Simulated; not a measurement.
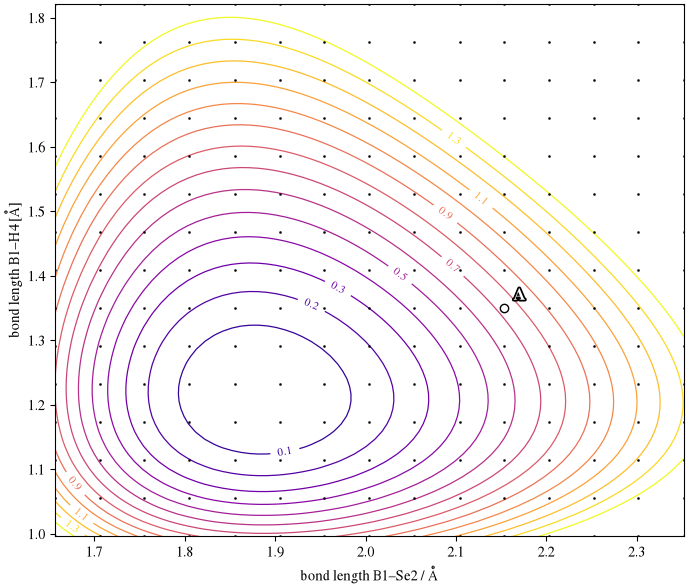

BH2Se, SMILES B[Se-], charge −1. The first coordinate is: bond length B1–Se2; the second: bond length B1–H4. Nothing is relaxed (all other coordinates rigid). The grid has 15 × 15 points. Points are written as (first, second). Energies: eV, counted from the relaxed molecule at the same level. The reference is spin-restricted, which grows unreliable where a bond is stretched far. All numbers below come from an electronic-structure code, RKS PBE0-D4/def2-TZVPD.

The picture shows contour lines labelled in eV (none above 1.4), dots at the grid points, the point A. Between grid points the surface is interpolated.

### Which way does the force act at A, and how strong is it?

A, at (2.153 Å, 1.350 Å), is not a stationary point. The computed force is 3.5 eV for each Å towards smaller values of bond length B1–Se2 and 2.1 eV for each Å towards smaller values of bond length B1–H4.

The run behind this (4 atoms in its input) needed 11 min (wall time) on one thread of Arm Neoverse V1. Command: `dft run input.yaml --threads 1 --pin off --max-ram 2560MiB --backend cpu --events-out ev --progress --plain --runs-dir out`. The host was shared, and the program was a development build.
